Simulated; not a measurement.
```sh
dft run in.yaml --threads 2 --pin off --events-out ev --progress --plain --max-ram 4352MiB
```

```yaml
crystal:
  periodic: [false, false, false]
  atoms:
    - {symbol: O, position_ang: [0.076823, -0.350570, -2.024052]}
    - {symbol: Si, position_ang: [0.956826, -0.323751, -0.612843]}
    - {symbol: C, position_ang: [-0.183332, -0.019075, 0.675076]}
    - {symbol: S, position_ang: [-0.708815, -0.064802, 2.177780]}
    - {symbol: H, position_ang: [0.624145, -0.491639, -2.798874]}
    - {symbol: H, position_ang: [-0.765650, 1.249836, 2.582912]}
basis:
  gaussian: {orbitals: def2-TZVPP}
correlation: {method: ccsd_t}
```

Work out the structure from the coordinates.

It has 6 atoms: 1 carbon, 2 hydrogen, 1 oxygen, 1 sulfur and 1 silicon (CH2OSSi). This geometry has C1 symmetry. Coordination: 1 O bent; 1 Si bent; 1 C bent; 1 S bent.

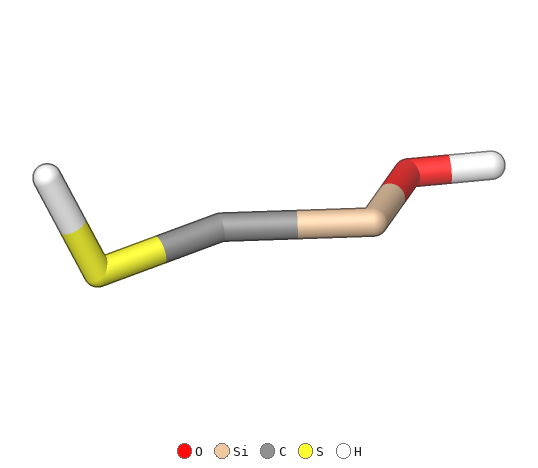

Timing: the CCSD(T)/def2-TZVPP run behind this (6 atoms in its input) took 37 s of wall time on 2 threads of Arm Neoverse V2. The host was shared with other jobs. The program was a development build.
